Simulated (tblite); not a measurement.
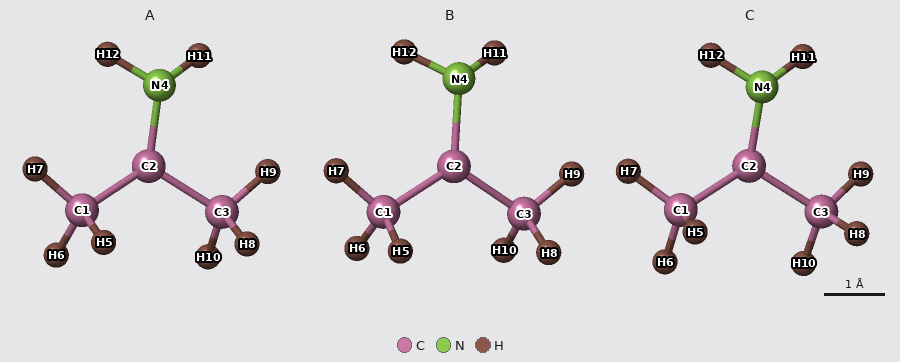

3 geometries from one relaxation of C$_{3}$H$_{8}$N (multiplicity 2), in shuffled order. The picture is a ball-and-stick view, seen at a tilt.

These are results of GFN2-xTB geometry optimisation, gas phase in tblite, not measurements. 

Order the frames from highest to lowest energy.

Answer. B, A, C. They are steps 0, 36, 57, at +15.5 kJ/mol, +1.59 kJ/mol relative to the last. H9 moves most after the best rigid fit: 0.38 Å. By element the largest moves are H 0.38 Å, C 0.20 Å, N 0.20 Å. Near-neighbour distances that change, for instance: C2–N4 1.472 → 1.408 Å, C2–C3 1.508 → 1.490 Å, C3–H8 1.089 → 1.099 Å, C1–H6 1.097 → 1.089 Å. Among the angles between lasting bonds that change: C1–C2–N4 121.3° → 116.5°, C3–C2–N4 120.6° → 116.5°, H11–N4–H12 109.5° → 111.9°. Among other motions, groups turn about C1–C2 by about 25°, C2–C3 by about 25°. Over 57 geometry steps the energy falls by 15.5 kJ/mol. The run took 0.18 s on 1 thread of Arm Neoverse V1 (shared host).
